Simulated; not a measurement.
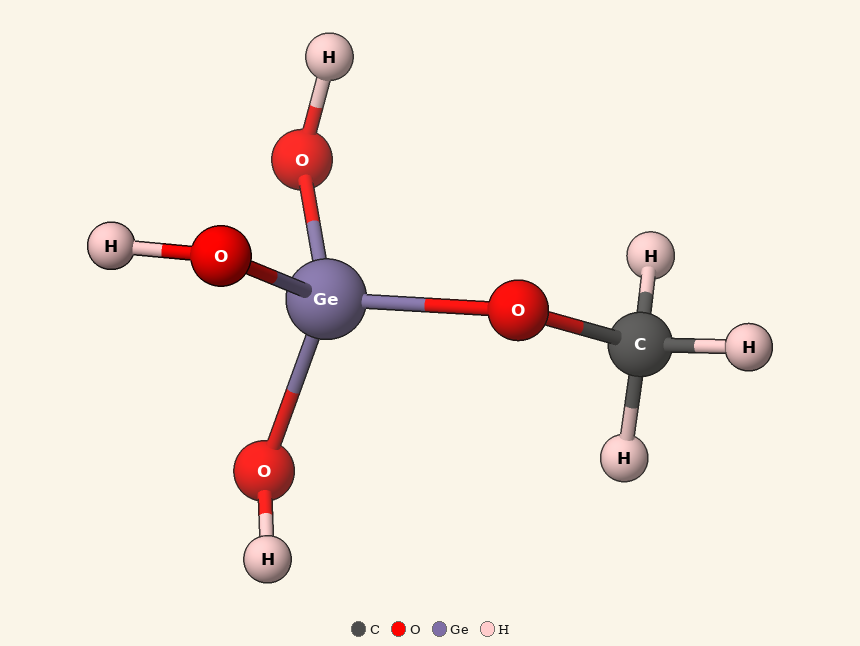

The picture shows the input geometry.

The calculation was set up as follows.

```yaml
crystal:
  periodic: [false, false, false]
  atoms:
    - {symbol: C, position_ang: [-0.642467, -1.341673, 1.249415]}
    - {symbol: O, position_ang: [0.520724, -0.777355, 0.674858]}
    - {symbol: Ge, position_ang: [0.357692, 0.520142, -0.491726]}
    - {symbol: O, position_ang: [2.030281, 0.873264, -0.896023]}
    - {symbol: O, position_ang: [-0.615843, 0.077694, -1.885520]}
    - {symbol: O, position_ang: [-0.513364, 1.909222, 0.139062]}
    - {symbol: H, position_ang: [-0.319938, -2.115336, 1.948350]}
    - {symbol: H, position_ang: [-1.289181, -1.801686, 0.494366]}
    - {symbol: H, position_ang: [-1.229291, -0.597866, 1.799298]}
    - {symbol: H, position_ang: [2.100240, 1.579592, -1.543351]}
    - {symbol: H, position_ang: [-0.245402, -0.670957, -2.359721]}
    - {symbol: H, position_ang: [-0.076352, 2.289958, 0.904992]}
basis:
  gaussian: {orbitals: "6-31G*"}
hamiltonian: {xc: {name: BLYP}, dispersion: d3bj}
md: {timestep: 0.5 fs, n_steps: 20, ensemble: nvt_langevin, temperature: 700, initial_velocities: maxwell_boltzmann, friction: 0.01, seed: 797}
```

It was started with:

```sh
dft run in.yaml --threads 4 --pin off --events-out ev --progress --plain --max-ram 11315MiB
```

Output (its end):

```
mean field -65834.12812994 eV, -2419.3595848004 hartree, gradient 9.9e-6 eV, S^2 0.000000; 1 other end points of the search recorded, 0 dependent functions left out
the calculation of the forces begins
reference -65834.12846714 eV, -2419.3595971923 hartree; 38, 38 occupied and 84, 84 virtual orbitals, 1342 factors
md step    20: t =    10.00 fs  T =   440.1 K  F+E_penalty+E_count = -65834.59974483 eV  E_kin = 0.682717 eV  (32 SCF iters)
Total energy: -65834.60008203 eV, -2419.3769287200 hartree
Atom 0 at    -0.710874    -1.372450     1.284515 Å, force     4.217283     0.640087     2.528864 eV/Å
Atom 1 at     0.558397    -0.718553     0.794131 Å, force    -1.317108    -0.261398    -0.298593 eV/Å
Atom 2 at     0.358392     0.522137    -0.515645 Å, force    -0.762421    -0.914915     0.388373 eV/Å
Atom 3 at     2.044671     0.869315    -0.872977 Å, force     1.059109    -0.329953     0.429462 eV/Å
Atom 4 at    -0.613822     0.106399    -1.988773 Å, force     0.322837     0.066039     0.554670 eV/Å
Atom 5 at    -0.503445     1.904849     0.133992 Å, force    -1.163320     0.559277    -0.491609 eV/Å
Atom 6 at    -0.281136    -2.162581     1.933544 Å, force    -0.318823     0.134000     0.082223 eV/Å
Atom 7 at    -1.236735    -1.851626     0.571712 Å, force    -2.022137    -1.442335    -3.145853 eV/Å
Atom 8 at    -1.317157    -0.733762     1.890048 Å, force    -0.570572     0.946796     0.408852 eV/Å
Atom 9 at     2.162767     1.305653    -1.722313 Å, force    -0.015538     0.475279    -0.735864 eV/Å
Atom 10 at     0.067057    -0.462517    -2.385941 Å, force    -0.015411    -0.630941    -0.908589 eV/Å
Atom 11 at     0.086478     2.194048     0.827031 Å, force     0.586101     0.758063     1.188065 eV/Å
Dipole moment:     0.127277    -0.131048    -0.079588 e Å
```

The run converged.

The run behind this (12 atoms in its input) took 12 s on 4 threads of AMD EPYC 9R45. The host was shared, so the time is rough. The program was a development build.
